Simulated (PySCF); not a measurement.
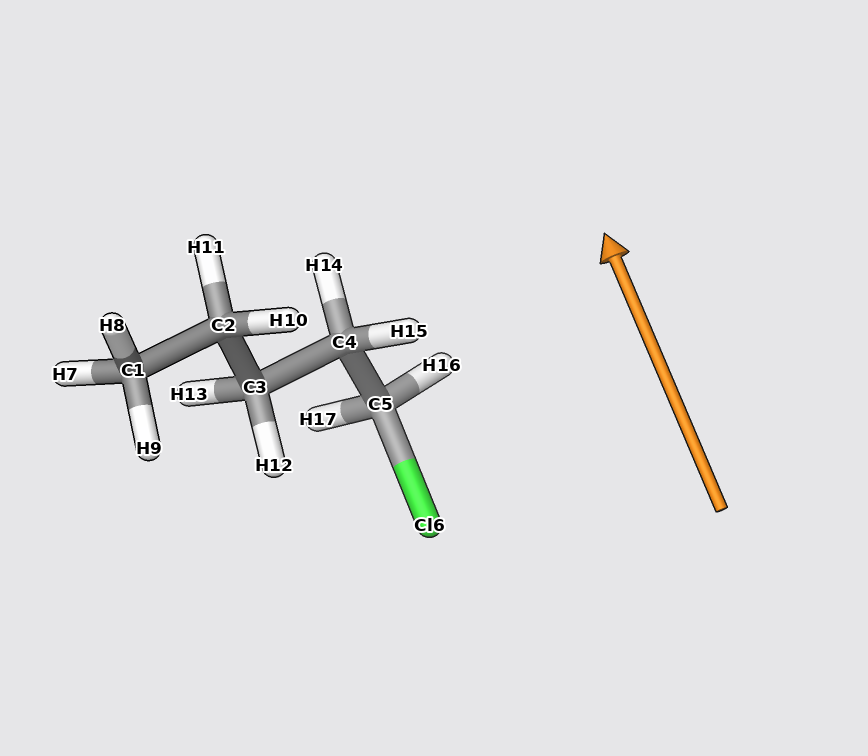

The arrow beside the molecule shows the direction of the dipole moment, from the negative to the positive end (its length means nothing). Computed geometry: PBE0-D3(BJ)/def2-SVP optimisation. No frequency run is at hand to confirm it as a minimum. Method: PBE0/pcSseg-1 in dichloromethane (IEF-PCM) (PySCF 2.14.0).

> Estimate the dipole moment.

2.72 D; it points from the side of Cl6 to the side of H11 (the outermost atoms at the two ends).

Time and hardware: the PBE0/pcSseg-1 NMR shielding run behind this (17 atoms in its input) took 35 s of wall time on one thread (processor not recorded).
